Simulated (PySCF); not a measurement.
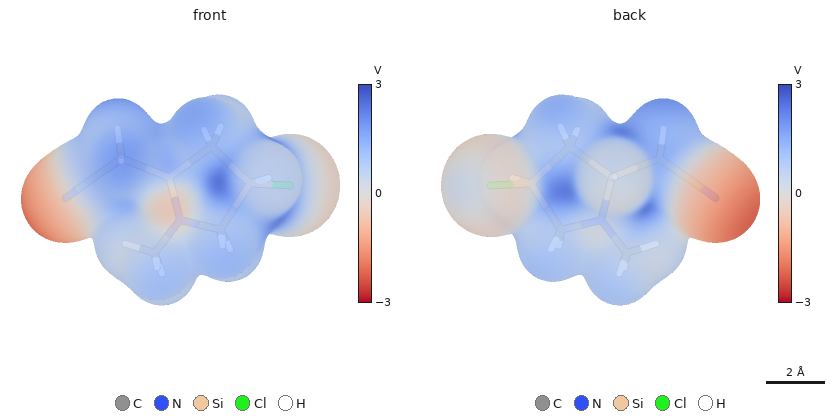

Figure 1: C5H11ClN2Si2. The molecular electrostatic potential painted on the density surface at 0.004 e/bohr³, seen from the front and from behind; the colour scale runs from red (negative) to blue (positive).

Geometry: GFN2-xTB.

Method: PBE0/pcSseg-1, SCF density, gas phase, non-relativistic (PySCF 2.14.0).

Input

```
{"job": {"kind": "nmr", "xc": "PBE0", "basis": "pcSseg-1"}, "charge": 0, "multiplicity": 1}
C     -0.091152    -1.098902    -1.852639
N     -0.343321    -0.192855    -0.757028
C     -1.538027     0.611775    -0.930048
Si    -1.696055     1.819245     0.541048
Cl    -3.450644     1.505558     1.484606
C     -0.237111     1.260021     1.608865
Si     0.285780    -0.391590     0.824467
C      2.192987    -0.540175     0.707342
C      2.559750    -1.817451     0.199727
N      2.825158    -2.852526    -0.213063
H      0.014486    -0.534884    -2.783735
H      0.825147    -1.653845    -1.671079
H     -0.910065    -1.815322    -1.977082
H     -1.462001     1.141534    -1.885473
H     -2.422463    -0.034856    -1.008044
H     -1.637146     3.215979     0.110983
H      0.567321     1.990019     1.585604
H     -0.509952     1.130840     2.651647
H     -0.216051    -1.532868     1.614724
H      2.601357     0.229650     0.052189
H      2.633084    -0.422405     1.696516
```

Command:

```sh
OMP_NUM_THREADS=1 python probes_run.py task.json out
```

Describe the electrostatic potential map.

Answer. The most negative region (about −2.1 V) lies over N10, the most positive (about +2.2 V) over Si4 and Si7. Cl5 shows a σ-hole: about +0.3 V at the tip opposite its bond, against about −0.2 V on its flanks. N10 is a likely acceptor of a hydrogen bond.

How polar is the molecule by this calculation?

Answer. Its dipole moment is 3.61 D.

Cost: the PBE0/pcSseg-1 NMR shielding run behind this (21 atoms in its input) took 88 s of wall time on one thread of Arm Neoverse V1, with a peak memory of 1.1 GiB. The host was shared with other jobs, which can slow a run.
